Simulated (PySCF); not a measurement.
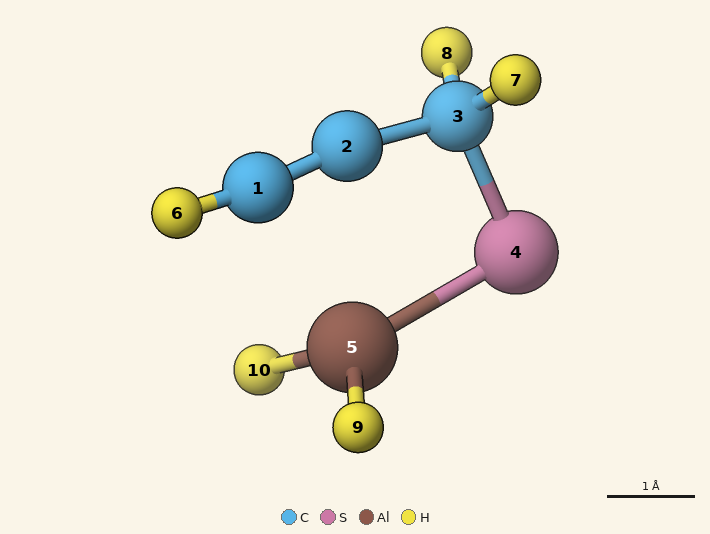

Orthographic view with a scale bar. The computed structure is the end point of a PBE0-D3(BJ)/def2-SVP optimisation. No frequency run is at hand to confirm it as a minimum.

Give an XYZ file in the frame of the picture: x to the right, y up, z towards the viewer, origin at the mean of the atomic positions.

```xyz
10
C3H5AlS
C   -1.29   0.37   0.78
C   -0.25   0.85   0.35
C    1.03   1.20  -0.23
S    1.71  -0.38  -0.90
Al  -0.19  -1.49  -0.29
H   -2.23   0.07   1.22
H    1.70   1.62   0.53
H    0.91   1.94  -1.04
H   -0.12  -2.42   1.00
H   -1.27  -1.75  -1.43
```

Cost: the PBE0-D3(BJ)/def2-SVP geometry optimisation behind this (10 atoms in its input) took 45 s on one thread of Arm Neoverse V1, with a peak memory of 0.43 GiB. The host was shared with other jobs.
